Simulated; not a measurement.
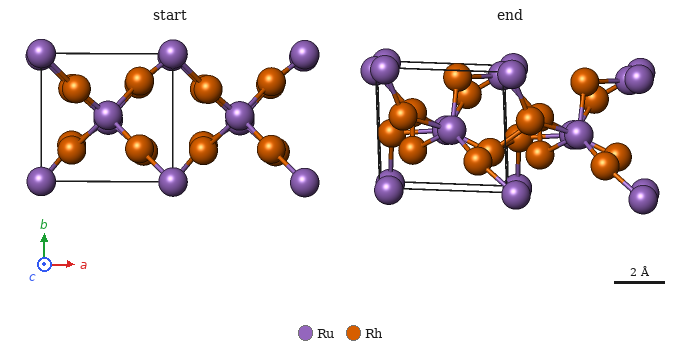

The structure of crystalline RuRh2 (a generated structure, set up in P1) (coarse preliminary run) before (left) and after (right) a relaxation, at one scale.

The picture is a ball-and-stick view of the cell of the calculation, repeated 2 × 1 × 1 with one cell outlined, seen along the c axis.

Computed with DFT PBE, scalar-relativistic, plane waves, PAW.

The input:
```yaml
crystal:
  lattice:
    - [5.3522095854, -0.0111497943, 0.0006281948]
    - [-0.0111497943, 5.1990712, -0.0744425687]
    - [0.0012563895, -0.1488851374, 10.4431659806]
  atoms:
    - { symbol: Ru, position: [0.0012741756, -0.0016539058, -0.0016168153] }
    - { symbol: Ru, position: [-0.005660101, -0.0196841212, 0.4940688446] }
    - { symbol: Ru, position: [0.5097633312, 0.4803178622, 0.256466577] }
    - { symbol: Ru, position: [0.5077911072, 0.517385556, 0.753854228] }
    - { symbol: Rh, position: [0.2315072989, 0.2840856376, 0.139792289] }
    - { symbol: Rh, position: [0.232378731, 0.2447425903, 0.6078147907] }
    - { symbol: Rh, position: [0.7414701341, 0.7637102477, 0.1223272756] }
    - { symbol: Rh, position: [0.7481900192, 0.7855635833, 0.6221547053] }
    - { symbol: Rh, position: [0.7783168215, 0.2378192866, 0.380077359] }
    - { symbol: Rh, position: [0.747609871, 0.2571125078, 0.8763273408] }
    - { symbol: Rh, position: [0.2395984794, 0.7271331902, 0.3856517156] }
    - { symbol: Rh, position: [0.2677601319, 0.7234675652, 0.8630816897] }
basis:
  ecutwfc: 420
kpoints:
  mp_grid: { grid: [4, 4, 2] }
hamiltonian:
  xc: pbe
scf:
  occupations: { method: gaussian, width: 0.2 }
  lower_state_search: "off"
output:
  forces: true
  stress: true
  eigenvalues: true
relax:
  adjacent_minimum: "off"
  f_tol: 0.025
  max_steps: 60
  cell: { stress_tol: 0.25 }
```

Command:
```bash
dft run input.yaml --threads 1 --pin off --max-ram 2560MiB --backend cpu --events-out ev --progress --plain --runs-dir out
```

What changed between the two?

Answer. The run was cut off at its time limit before the relaxation converged, so the last structure is only a point on the way. The largest move relative to the cell is that of Rh5, 0.96 Å along [−1 1 0]. By element the largest moves are Rh 0.96 Å, Ru 0.41 Å. The drawn cell changes as follows: a 5.352 → 5.171 Å (−3.4 %), b 5.200 → 4.904 Å (−5.7 %), c 10.444 → 9.776 Å (−6.4 %), α 91.6° → 94.7°, β 90.0° → 90.6°, γ 90.2° → 94.0°; the volume changes by −15.2 %. Among the contacts that change: Rh6–Rh11 3.465 → 2.330 Å, Rh9–Rh11 3.537 → 2.526 Å, Rh10–Rh12 3.689 → 2.699 Å, Rh5–Rh9 3.502 → 2.523 Å. New bonds form: Rh5–Rh9 (3.50 → 2.52 Å), Rh6–Rh11 (3.47 → 2.33 Å), Rh9–Rh11 (3.54 → 2.53 Å). Bond angles that change, for instance: Ru1–Rh5–Ru3 166.5° → 105.5°, Ru2–Rh8–Ru4 171.8° → 113.0°, Rh5–Ru1–Rh12 113.4° → 159.5°. The space group stays P1 (No. 1). Over 6 geometry steps the energy falls by 922 meV per atom. The largest force component goes from 4.1 to 1.5 eV/Å. Pressure: 1.62 GPa at the start and −1.58 GPa at the end. Cost: 9.6 min on 1 thread of Arm Neoverse V1, on a shared host, peak memory 0.88 GiB.
